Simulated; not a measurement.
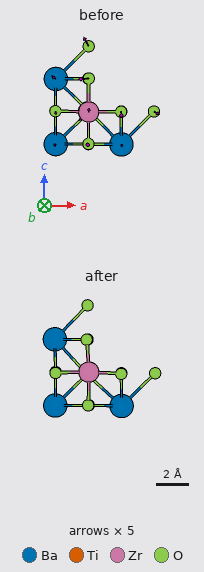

The structure of a defect cell of composition Ba7TiZr7O24 before (top) and after (bottom) a relaxation, at one scale. The purple arrows give the displacements, magnified 5 times.

The picture is a ball-and-stick view of the atoms within 4.2 Å of the atom that moves most (axes of the cell of the calculation (origin shifted)), seen along the b axis.

Level of theory: DFT, PBEsol, PAW, plane waves. (plane-wave cutoff 420 eV; k-point mesh 1 × 1 × 1; mesh shifted by (0.25, 0.25, 0.25); no spin polarisation; atoms relaxed in a fixed cell; force threshold 0.03 eV/Å; at most 80 steps)

Question: What changed between the two?

Answer: Over 4 geometry steps the energy falls by 1.456 eV per cell of the calculation. The largest force component goes from 2.3 to 0.023 eV/Å. The atom that moves furthest is an O atom (0.19 Å along [−3 −1 −3]). Largest moves by element: O 0.19 Å, Ti 0.09 Å, Ba 0.08 Å, Zr 0.07 Å. The lattice vectors keep their values. Some distances before and after: Ba–O 2.983 → 2.841 Å, Ba–O 2.944 → 3.037 Å, Ba–O 2.953 → 2.863 Å, O–Zr 2.039 → 2.121 Å. Among the angles between lasting bonds that change: O–Zr–O 88.1° → 96.6°, Zr–O–Zr 177.4° → 169.9°, Ba–O–Zr 88.2° → 95.6°. Cost: 14 s on 1 × NVIDIA H100 80GB HBM3 with 4 threads of AMD EPYC 7R13 Processor, peak memory 1.3 GiB.

Limits of the set-up: the periodic images lie only 8.4 Å apart, so the values are limited by the cell's size.
